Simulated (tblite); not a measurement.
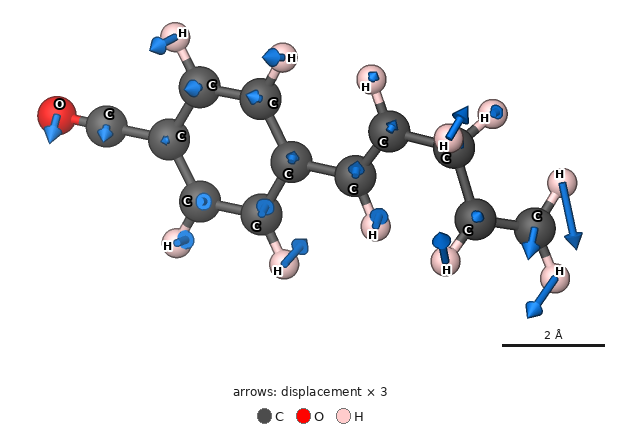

A relaxation of C$_{12}$H$_{11}$O (charge +1). The starting structure is drawn; blue arrows show the displacements, 3 times their true length. The two geometries are superimposed by the best rigid fit.

The picture is a ball-and-stick view, seen at a tilt.

Level of theory: tblite, GFN2-xTB geometry optimisation, gas phase. 

Q: Which element moves most?

A: Hydrogen: up to 0.47 Å, against 0.24 Å for carbon.

Q: What happened in the run?

A: After 110 geometry steps the energy has fallen by 12.7 kcal/mol. The largest move after the best rigid fit is that of an H atom, 0.47 Å. Largest moves by element: H 0.47 Å, C 0.24 Å, O 0.23 Å. Near-neighbour distances that change, for instance: C–C 1.422 → 1.344 Å, C–C 1.375 → 1.430 Å, C–C 1.398 → 1.361 Å, C–C 1.317 → 1.352 Å. Among the angles between lasting bonds that change: C–C–C 115.8° → 124.1°, C–C–H 123.0° → 115.1°, H–C–H 121.6° → 116.1°. Cost: 1.2 s on 2 threads of Intel(R) Xeon(R) CPU @ 2.60GHz (shared host).
